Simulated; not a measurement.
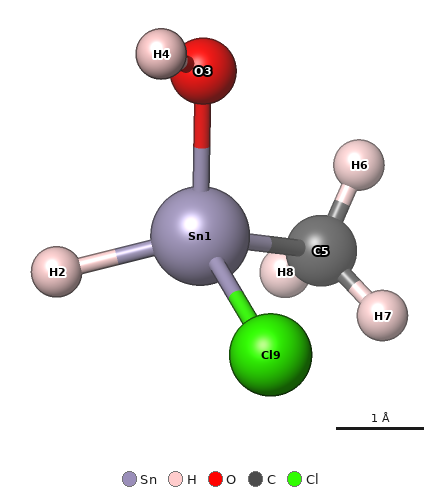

Fig. 1: The input geometry (ball-and-stick view, seen at an oblique angle; atoms are numbered from 1 in the order of the input). Sticks mark near contacts. Bond lengths as drawn: Cl–Sn 2.43 Å, C–H 1.09 Å, C–Sn 2.19 Å, H–O 0.97 Å, H–Sn 1.72 Å and O–Sn 2.02 Å.

## Molecular dynamics of CH₅ClOSn (part 1 of 5)

- system: CH₅ClOSn
- method: RKS B3LYP-D4/def2-SVP

It belongs to a series of runs on one base structure; here: dynamics from the last frame of an earlier run. Figures and captions count atoms from 1; the log counts them from 0 in places.

### Input
```yaml
crystal:
  periodic: [false, false, false]
  atoms:
    - { symbol: Sn, position_ang: [-0.031363, 0.030514, 0.052859] }
    - { symbol: H, position_ang: [0.324556, -0.357233, 1.691642] }
    - { symbol: O, position_ang: [1.757341, -0.07379, -0.882707] }
    - { symbol: H, position_ang: [2.28529, -0.881062, -0.741226] }
    - { symbol: C, position_ang: [-1.076716, 1.805796, -0.693083] }
    - { symbol: H, position_ang: [-0.40196, 2.233214, -1.438725] }
    - { symbol: H, position_ang: [-1.994946, 1.401168, -1.121372] }
    - { symbol: H, position_ang: [-1.281646, 2.596614, 0.028198] }
    - { symbol: Cl, position_ang: [-1.303149, -1.931556, -0.614504] }
basis:
  gaussian: { orbitals: def2-SVP }
hamiltonian:
  xc: b3lyp
  dispersion: d4
md:
  timestep: 0.5
  n_steps: 166
  ensemble: nve
  temperature: 1000.0
  initial_velocities: maxwell_boltzmann
  seed: 21666
```

Run on 2 threads of Arm Neoverse V1, 24 GiB of memory available, shared host.

Launched with:
```bash
dft run input.yaml --threads 2 --pin off --max-ram 3072MiB --backend cpu --events-out ev --progress --plain --runs-dir out
```

### Log
```
Engine: dft, aarch64-unknown-linux-gnu
Functional definition: B3LYP
  parameter a0 = 0.2
  parameter ax = 0.72
  parameter ac = 0.81
  exchange = (1 - a0 - ax)*slater_x + ax*b88_x + a0*exact_x
  correlation = (1 - ac)*vwn_rpa_c + ac*lyp_c
1113 factors; integrals over basis functions are off by at most 2.9e-4 eV
mean field evaluation 1: about -21506.5166 eV, gradient 7.0e1 eV
mean field evaluation 2: about -21465.3244 eV, gradient 1.5e2 eV
mean field evaluation 4: about -21516.6254 eV, gradient 1.1e1 eV
mean field evaluation 8: about -21516.9109 eV, gradient 2.4e-1 eV
mean field evaluation 16: about -21516.9111 eV, gradient 2.3e-5 eV
mean field -21516.91105545 eV, -790.7318966016 hartree, gradient 2.3e-5 eV, S^2 0.000000; 0 other end points of the search recorded, 0 dependent functions left out
the calculation of the forces begins
reference -21516.91131629 eV, -790.7319061873 hartree; 29, 29 occupied and 68, 68 virtual orbitals, 1113 factors
md step     0: t =     0.00 fs  T =  1000.0 K  F+E_penalty+E_count = -21517.20970927 eV  E_kin = 0.904820 eV  conserved = -21516.30488928 eV  (27 SCF iters)
these checks for a lower state are left out or cut short: starts, cluster_reference, orbital_swaps, neighbouring_geometries, increment
1113 factors; integrals over basis functions are off by at most 2.9e-4 eV
mean field -21516.88051994 eV, -790.7307744424 hartree, gradient 8.9e-6 eV, S^2 0.000000; 0 other end points of the search recorded, 0 dependent functions left out
the calculation of the forces begins
reference -21516.88078052 eV, -790.7307840186 hartree; 29, 29 occupied and 68, 68 virtual orbitals, 1113 factors
md step     1: t =     0.50 fs  T =   967.0 K  F+E_penalty+E_count = -21517.17936242 eV  E_kin = 0.874916 eV  conserved = -21516.30444646 eV  (31 SCF iters, 3 dispersion substeps)
[... from here on the SCF iterations and repeated set-up lines of each step are left out, up to the last step ...]
md step     2: t =     1.00 fs  T =   894.9 K  F+E_penalty+E_count = -21517.11265367 eV  E_kin = 0.809683 eV  conserved = -21516.30297104 eV  (32 SCF iters, 3 dispersion substeps)
md step     3: t =     1.50 fs  T =   808.9 K  F+E_penalty+E_count = -21517.03297037 eV  E_kin = 0.731946 eV  conserved = -21516.30102420 eV  (32 SCF iters, 3 dispersion substeps)
md step     4: t =     2.00 fs  T =   741.3 K  F+E_penalty+E_count = -21516.97034111 eV  E_kin = 0.670743 eV  conserved = -21516.29959860 eV  (32 SCF iters, 3 dispersion substeps)
md step     5: t =     2.50 fs  T =   715.1 K  F+E_penalty+E_count = -21516.94652936 eV  E_kin = 0.647037 eV  conserved = -21516.29949239 eV  (32 SCF iters, 3 dispersion substeps)
md step     6: t =     3.00 fs  T =   732.3 K  F+E_penalty+E_count = -21516.96329875 eV  E_kin = 0.662624 eV  conserved = -21516.30067480 eV  (32 SCF iters, 3 dispersion substeps)
md step     7: t =     3.50 fs  T =   774.1 K  F+E_penalty+E_count = -21517.00273369 eV  E_kin = 0.700382 eV  conserved = -21516.30235183 eV  (32 SCF iters, 3 dispersion substeps)
md step     8: t =     4.00 fs  T =   812.4 K  F+E_penalty+E_count = -21517.03876287 eV  E_kin = 0.735120 eV  conserved = -21516.30364309 eV  (32 SCF iters, 3 dispersion substeps)
md step     9: t =     4.50 fs  T =   824.8 K  F+E_penalty+E_count = -21517.05042104 eV  E_kin = 0.746297 eV  conserved = -21516.30412367 eV  (32 SCF iters, 3 dispersion substeps)
md step    10: t =     5.00 fs  T =   801.2 K  F+E_penalty+E_count = -21517.02883205 eV  E_kin = 0.724981 eV  conserved = -21516.30385093 eV  (32 SCF iters, 3 dispersion substeps)
md step    11: t =     5.50 fs  T =   744.8 K  F+E_penalty+E_count = -21516.97699966 eV  E_kin = 0.673898 eV  conserved = -21516.30310174 eV  (32 SCF iters, 3 dispersion substeps)
md step    12: t =     6.00 fs  T =   667.3 K  F+E_penalty+E_count = -21516.90592227 eV  E_kin = 0.603775 eV  conserved = -21516.30214775 eV  (32 SCF iters, 3 dispersion substeps)
md step    13: t =     6.50 fs  T =   584.9 K  F+E_penalty+E_count = -21516.83037344 eV  E_kin = 0.529190 eV  conserved = -21516.30118384 eV  (31 SCF iters, 3 dispersion substeps)
md step    14: t =     7.00 fs  T =   514.2 K  F+E_penalty+E_count = -21516.76559717 eV  E_kin = 0.465232 eV  conserved = -21516.30036566 eV  (32 SCF iters, 3 dispersion substeps)
md step    15: t =     7.50 fs  T =   469.4 K  F+E_penalty+E_count = -21516.72457009 eV  E_kin = 0.424711 eV  conserved = -21516.29985898 eV  (25 SCF iters, 3 dispersion substeps)
md step    16: t =     8.00 fs  T =   459.1 K  F+E_penalty+E_count = -21516.71524662 eV  E_kin = 0.415421 eV  conserved = -21516.29982612 eV  (25 SCF iters, 3 dispersion substeps)
md step    17: t =     8.50 fs  T =   483.8 K  F+E_penalty+E_count = -21516.73805977 eV  E_kin = 0.437718 eV  conserved = -21516.30034160 eV  (28 SCF iters, 3 dispersion substeps)
md step    18: t =     9.00 fs  T =   534.4 K  F+E_penalty+E_count = -21516.78489447 eV  E_kin = 0.483581 eV  conserved = -21516.30131363 eV  (32 SCF iters, 3 dispersion substeps)
md step    19: t =     9.50 fs  T =   594.7 K  F+E_penalty+E_count = -21516.84062961 eV  E_kin = 0.538136 eV  conserved = -21516.30249403 eV  (31 SCF iters, 3 dispersion substeps)
md step    20: t =    10.00 fs  T =   644.9 K  F+E_penalty+E_count = -21516.88709332 eV  E_kin = 0.583529 eV  conserved = -21516.30356391 eV  (31 SCF iters, 3 dispersion substeps)
md step    21: t =    10.50 fs  T =   667.5 K  F+E_penalty+E_count = -21516.90815271 eV  E_kin = 0.603937 eV  conserved = -21516.30421590 eV  (30 SCF iters, 3 dispersion substeps)
md step    22: t =    11.00 fs  T =   652.6 K  F+E_penalty+E_count = -21516.89463706 eV  E_kin = 0.590444 eV  conserved = -21516.30419317 eV  (30 SCF iters, 3 dispersion substeps)
md step    23: t =    11.50 fs  T =   602.3 K  F+E_penalty+E_count = -21516.84828985 eV  E_kin = 0.544936 eV  conserved = -21516.30335426 eV  (30 SCF iters, 3 dispersion substeps)
md step    24: t =    12.00 fs  T =   532.4 K  F+E_penalty+E_count = -21516.78357454 eV  E_kin = 0.481738 eV  conserved = -21516.30183694 eV  (29 SCF iters, 3 dispersion substeps)
md step    25: t =    12.50 fs  T =   469.4 K  F+E_penalty+E_count = -21516.72494894 eV  E_kin = 0.424732 eV  conserved = -21516.30021683 eV  (31 SCF iters, 3 dispersion substeps)
md step    26: t =    13.00 fs  T =   440.2 K  F+E_penalty+E_count = -21516.69769728 eV  E_kin = 0.398346 eV  conserved = -21516.29935167 eV  (30 SCF iters, 3 dispersion substeps)
md step    27: t =    13.50 fs  T =   459.0 K  F+E_penalty+E_count = -21516.71509655 eV  E_kin = 0.415306 eV  conserved = -21516.29979046 eV  (29 SCF iters, 3 dispersion substeps)
md step    28: t =    14.00 fs  T =   518.6 K  F+E_penalty+E_count = -21516.77047273 eV  E_kin = 0.469206 eV  conserved = -21516.30126666 eV  (30 SCF iters, 3 dispersion substeps)
md step    29: t =    14.50 fs  T =   594.8 K  F+E_penalty+E_count = -21516.84111697 eV  E_kin = 0.538204 eV  conserved = -21516.30291276 eV  (30 SCF iters, 3 dispersion substeps)
md step    30: t =    15.00 fs  T =   659.9 K  F+E_penalty+E_count = -21516.90103329 eV  E_kin = 0.597066 eV  conserved = -21516.30396720 eV  (30 SCF iters, 3 dispersion substeps)
md step    31: t =    15.50 fs  T =   694.5 K  F+E_penalty+E_count = -21516.93257470 eV  E_kin = 0.628378 eV  conserved = -21516.30419714 eV  (30 SCF iters, 3 dispersion substeps)
md step    32: t =    16.00 fs  T =   692.8 K  F+E_penalty+E_count = -21516.93060391 eV  E_kin = 0.626818 eV  conserved = -21516.30378595 eV  (29 SCF iters, 3 dispersion substeps)
md step    33: t =    16.50 fs  T =   660.1 K  F+E_penalty+E_count = -21516.90030432 eV  E_kin = 0.597279 eV  conserved = -21516.30302489 eV  (30 SCF iters, 3 dispersion substeps)
md step    34: t =    17.00 fs  T =   608.7 K  F+E_penalty+E_count = -21516.85293759 eV  E_kin = 0.550808 eV  conserved = -21516.30212942 eV  (30 SCF iters, 3 dispersion substeps)
md step    35: t =    17.50 fs  T =   553.8 K  F+E_penalty+E_count = -21516.80236920 eV  E_kin = 0.501134 eV  conserved = -21516.30123535 eV  (30 SCF iters, 3 dispersion substeps)
md step    36: t =    18.00 fs  T =   510.8 K  F+E_penalty+E_count = -21516.76265245 eV  E_kin = 0.462179 eV  conserved = -21516.30047378 eV  (28 SCF iters, 3 dispersion substeps)
md step    37: t =    18.50 fs  T =   492.6 K  F+E_penalty+E_count = -21516.74572838 eV  E_kin = 0.445713 eV  conserved = -21516.30001562 eV  (30 SCF iters, 3 dispersion substeps)
md step    38: t =    19.00 fs  T =   506.9 K  F+E_penalty+E_count = -21516.75867508 eV  E_kin = 0.458645 eV  conserved = -21516.30002994 eV  (29 SCF iters, 3 dispersion substeps)
md step    39: t =    19.50 fs  T =   553.2 K  F+E_penalty+E_count = -21516.80112207 eV  E_kin = 0.500532 eV  conserved = -21516.30059042 eV  (30 SCF iters, 3 dispersion substeps)
md step    40: t =    20.00 fs  T =   621.7 K  F+E_penalty+E_count = -21516.86418186 eV  E_kin = 0.562569 eV  conserved = -21516.30161288 eV  (30 SCF iters, 3 dispersion substeps)
md step    41: t =    20.50 fs  T =   695.1 K  F+E_penalty+E_count = -21516.93183306 eV  E_kin = 0.628966 eV  conserved = -21516.30286695 eV  (30 SCF iters, 3 dispersion substeps)
md step    42: t =    21.00 fs  T =   752.2 K  F+E_penalty+E_count = -21516.98462526 eV  E_kin = 0.680595 eV  conserved = -21516.30402986 eV  (30 SCF iters, 3 dispersion substeps)
md step    43: t =    21.50 fs  T =   773.8 K  F+E_penalty+E_count = -21517.00490656 eV  E_kin = 0.700176 eV  conserved = -21516.30473037 eV  (30 SCF iters, 3 dispersion substeps)
md step    44: t =    22.00 fs  T =   749.5 K  F+E_penalty+E_count = -21516.98273643 eV  E_kin = 0.678126 eV  conserved = -21516.30461008 eV  (29 SCF iters, 3 dispersion substeps)
md step    45: t =    22.50 fs  T =   682.8 K  F+E_penalty+E_count = -21516.92130546 eV  E_kin = 0.617824 eV  conserved = -21516.30348102 eV  (30 SCF iters, 3 dispersion substeps)
md step    46: t =    23.00 fs  T =   594.3 K  F+E_penalty+E_count = -21516.83929672 eV  E_kin = 0.537699 eV  conserved = -21516.30159816 eV  (30 SCF iters, 3 dispersion substeps)
md step    47: t =    23.50 fs  T =   515.6 K  F+E_penalty+E_count = -21516.76633535 eV  E_kin = 0.466537 eV  conserved = -21516.29979835 eV  (30 SCF iters, 3 dispersion substeps)
md step    48: t =    24.00 fs  T =   476.3 K  F+E_penalty+E_count = -21516.73007422 eV  E_kin = 0.430960 eV  conserved = -21516.29911440 eV  (29 SCF iters, 3 dispersion substeps)
md step    49: t =    24.50 fs  T =   487.4 K  F+E_penalty+E_count = -21516.74096825 eV  E_kin = 0.441005 eV  conserved = -21516.29996295 eV  (30 SCF iters, 3 dispersion substeps)
md step    50: t =    25.00 fs  T =   535.4 K  F+E_penalty+E_count = -21516.78622443 eV  E_kin = 0.484464 eV  conserved = -21516.30176050 eV  (30 SCF iters, 3 dispersion substeps)
md step    51: t =    25.50 fs  T =   591.0 K  F+E_penalty+E_count = -21516.83821102 eV  E_kin = 0.534752 eV  conserved = -21516.30345857 eV  (30 SCF iters, 3 dispersion substeps)
md step    52: t =    26.00 fs  T =   625.1 K  F+E_penalty+E_count = -21516.86997092 eV  E_kin = 0.565637 eV  conserved = -21516.30433345 eV  (30 SCF iters, 3 dispersion substeps)
md step    53: t =    26.50 fs  T =   621.5 K  F+E_penalty+E_count = -21516.86658668 eV  E_kin = 0.562340 eV  conserved = -21516.30424653 eV  (30 SCF iters, 3 dispersion substeps)
md step    54: t =    27.00 fs  T =   579.8 K  F+E_penalty+E_count = -21516.82804589 eV  E_kin = 0.524616 eV  conserved = -21516.30342978 eV  (30 SCF iters, 3 dispersion substeps)
md step    55: t =    27.50 fs  T =   512.7 K  F+E_penalty+E_count = -21516.76616054 eV  E_kin = 0.463932 eV  conserved = -21516.30222887 eV  (28 SCF iters, 3 dispersion substeps)
md step    56: t =    28.00 fs  T =   440.1 K  F+E_penalty+E_count = -21516.69924471 eV  E_kin = 0.398248 eV  conserved = -21516.30099648 eV  (31 SCF iters, 3 dispersion substeps)
md step    57: t =    28.50 fs  T =   382.8 K  F+E_penalty+E_count = -21516.64641036 eV  E_kin = 0.346349 eV  conserved = -21516.30006180 eV  (31 SCF iters, 3 dispersion substeps)
md step    58: t =    29.00 fs  T =   356.5 K  F+E_penalty+E_count = -21516.62224248 eV  E_kin = 0.322574 eV  conserved = -21516.29966876 eV  (31 SCF iters, 3 dispersion substeps)
md step    59: t =    29.50 fs  T =   368.1 K  F+E_penalty+E_count = -21516.63291379 eV  E_kin = 0.333024 eV  conserved = -21516.29988961 eV  (31 SCF iters, 3 dispersion substeps)
md step    60: t =    30.00 fs  T =   413.8 K  F+E_penalty+E_count = -21516.67501117 eV  E_kin = 0.374408 eV  conserved = -21516.30060274 eV  (31 SCF iters, 3 dispersion substeps)
md step    61: t =    30.50 fs  T =   481.6 K  F+E_penalty+E_count = -21516.73735457 eV  E_kin = 0.435778 eV  conserved = -21516.30157701 eV  (30 SCF iters, 3 dispersion substeps)
md step    62: t =    31.00 fs  T =   554.8 K  F+E_penalty+E_count = -21516.80457793 eV  E_kin = 0.501989 eV  conserved = -21516.30258843 eV  (31 SCF iters, 3 dispersion substeps)
md step    63: t =    31.50 fs  T =   615.9 K  F+E_penalty+E_count = -21516.86077244 eV  E_kin = 0.557308 eV  conserved = -21516.30346451 eV  (30 SCF iters, 3 dispersion substeps)
md step    64: t =    32.00 fs  T =   650.3 K  F+E_penalty+E_count = -21516.89247705 eV  E_kin = 0.588442 eV  conserved = -21516.30403535 eV  (30 SCF iters, 3 dispersion substeps)
md step    65: t =    32.50 fs  T =   649.3 K  F+E_penalty+E_count = -21516.89157517 eV  E_kin = 0.587498 eV  conserved = -21516.30407686 eV  (30 SCF iters, 3 dispersion substeps)
md step    66: t =    33.00 fs  T =   613.8 K  F+E_penalty+E_count = -21516.85873526 eV  E_kin = 0.555367 eV  conserved = -21516.30336867 eV  (30 SCF iters, 3 dispersion substeps)
md step    67: t =    33.50 fs  T =   557.5 K  F+E_penalty+E_count = -21516.80634251 eV  E_kin = 0.504411 eV  conserved = -21516.30193196 eV  (31 SCF iters, 3 dispersion substeps)
md step    68: t =    34.00 fs  T =   505.2 K  F+E_penalty+E_count = -21516.75744506 eV  E_kin = 0.457151 eV  conserved = -21516.30029433 eV  (31 SCF iters, 3 dispersion substeps)
md step    69: t =    34.50 fs  T =   484.0 K  F+E_penalty+E_count = -21516.73729209 eV  E_kin = 0.437913 eV  conserved = -21516.29937937 eV  (31 SCF iters, 3 dispersion substeps)
md step    70: t =    35.00 fs  T =   508.2 K  F+E_penalty+E_count = -21516.75962948 eV  E_kin = 0.459792 eV  conserved = -21516.29983753 eV  (31 SCF iters, 3 dispersion substeps)
md step    71: t =    35.50 fs  T =   570.2 K  F+E_penalty+E_count = -21516.81738474 eV  E_kin = 0.515961 eV  conserved = -21516.30142361 eV  (31 SCF iters, 3 dispersion substeps)
md step    72: t =    36.00 fs  T =   644.4 K  F+E_penalty+E_count = -21516.88629465 eV  E_kin = 0.583098 eV  conserved = -21516.30319645 eV  (31 SCF iters, 3 dispersion substeps)
md step    73: t =    36.50 fs  T =   701.1 K  F+E_penalty+E_count = -21516.93868814 eV  E_kin = 0.634387 eV  conserved = -21516.30430149 eV  (31 SCF iters, 3 dispersion substeps)
md step    74: t =    37.00 fs  T =   720.6 K  F+E_penalty+E_count = -21516.95647749 eV  E_kin = 0.652026 eV  conserved = -21516.30445109 eV  (28 SCF iters, 3 dispersion substeps)
md step    75: t =    37.50 fs  T =   698.8 K  F+E_penalty+E_count = -21516.93611894 eV  E_kin = 0.632291 eV  conserved = -21516.30382838 eV  (31 SCF iters, 3 dispersion substeps)
md step    76: t =    38.00 fs  T =   645.0 K  F+E_penalty+E_count = -21516.88636191 eV  E_kin = 0.583577 eV  conserved = -21516.30278526 eV  (31 SCF iters, 3 dispersion substeps)
md step    77: t =    38.50 fs  T =   576.2 K  F+E_penalty+E_count = -21516.82299038 eV  E_kin = 0.521330 eV  conserved = -21516.30166028 eV  (31 SCF iters, 3 dispersion substeps)
md step    78: t =    39.00 fs  T =   511.4 K  F+E_penalty+E_count = -21516.76343087 eV  E_kin = 0.462695 eV  conserved = -21516.30073553 eV  (31 SCF iters, 3 dispersion substeps)
md step    79: t =    39.50 fs  T =   466.4 K  F+E_penalty+E_count = -21516.72217784 eV  E_kin = 0.421964 eV  conserved = -21516.30021372 eV  (31 SCF iters, 3 dispersion substeps)
md step    80: t =    40.00 fs  T =   450.2 K  F+E_penalty+E_count = -21516.70753776 eV  E_kin = 0.407367 eV  conserved = -21516.30017091 eV  (32 SCF iters, 3 dispersion substeps)
md step    81: t =    40.50 fs  T =   464.0 K  F+E_penalty+E_count = -21516.72036594 eV  E_kin = 0.419821 eV  conserved = -21516.30054477 eV  (32 SCF iters, 3 dispersion substeps)
md step    82: t =    41.00 fs  T =   501.5 K  F+E_penalty+E_count = -21516.75492376 eV  E_kin = 0.453727 eV  conserved = -21516.30119640 eV  (31 SCF iters, 3 dispersion substeps)
md step    83: t =    41.50 fs  T =   551.5 K  F+E_penalty+E_count = -21516.80095899 eV  E_kin = 0.498965 eV  conserved = -21516.30199418 eV  (31 SCF iters, 3 dispersion substeps)
md step    84: t =    42.00 fs  T =   600.1 K  F+E_penalty+E_count = -21516.84582607 eV  E_kin = 0.542989 eV  conserved = -21516.30283668 eV  (31 SCF iters, 3 dispersion substeps)
md step    85: t =    42.50 fs  T =   632.9 K  F+E_penalty+E_count = -21516.87630297 eV  E_kin = 0.572704 eV  conserved = -21516.30359941 eV  (31 SCF iters, 3 dispersion substeps)
md step    86: t =    43.00 fs  T =   637.4 K  F+E_penalty+E_count = -21516.88081139 eV  E_kin = 0.576746 eV  conserved = -21516.30406508 eV  (31 SCF iters, 3 dispersion substeps)
md step    87: t =    43.50 fs  T =   606.7 K  F+E_penalty+E_count = -21516.85291882 eV  E_kin = 0.548985 eV  conserved = -21516.30393416 eV  (31 SCF iters, 3 dispersion substeps)
md step    88: t =    44.00 fs  T =   544.6 K  F+E_penalty+E_count = -21516.79576941 eV  E_kin = 0.492774 eV  conserved = -21516.30299582 eV  (32 SCF iters, 3 dispersion substeps)
md step    89: t =    44.50 fs  T =   467.9 K  F+E_penalty+E_count = -21516.72480341 eV  E_kin = 0.423385 eV  conserved = -21516.30141827 eV  (32 SCF iters, 3 dispersion substeps)
md step    90: t =    45.00 fs  T =   403.1 K  F+E_penalty+E_count = -21516.66465474 eV  E_kin = 0.364761 eV  conserved = -21516.29989408 eV  (32 SCF iters, 3 dispersion substeps)
md step    91: t =    45.50 fs  T =   374.9 K  F+E_penalty+E_count = -21516.63855040 eV  E_kin = 0.339241 eV  conserved = -21516.29930976 eV  (32 SCF iters, 3 dispersion substeps)
md step    92: t =    46.00 fs  T =   392.6 K  F+E_penalty+E_count = -21516.65528505 eV  E_kin = 0.355220 eV  conserved = -21516.30006506 eV  (28 SCF iters, 3 dispersion substeps)
md step    93: t =    46.50 fs  T =   443.9 K  F+E_penalty+E_count = -21516.70341548 eV  E_kin = 0.401690 eV  conserved = -21516.30172574 eV  (31 SCF iters, 3 dispersion substeps)
md step    94: t =    47.00 fs  T =   501.9 K  F+E_penalty+E_count = -21516.75754554 eV  E_kin = 0.454151 eV  conserved = -21516.30339415 eV  (31 SCF iters, 3 dispersion substeps)
md step    95: t =    47.50 fs  T =   538.6 K  F+E_penalty+E_count = -21516.79164573 eV  E_kin = 0.487309 eV  conserved = -21516.30433717 eV  (31 SCF iters, 3 dispersion substeps)
```

The B3LYP-D4/def2-SVP dynamics run behind this (9 atoms in its input) needed 7.8 min of wall time on 2 threads of Arm Neoverse V1. The machine was shared, and the program was a development build.
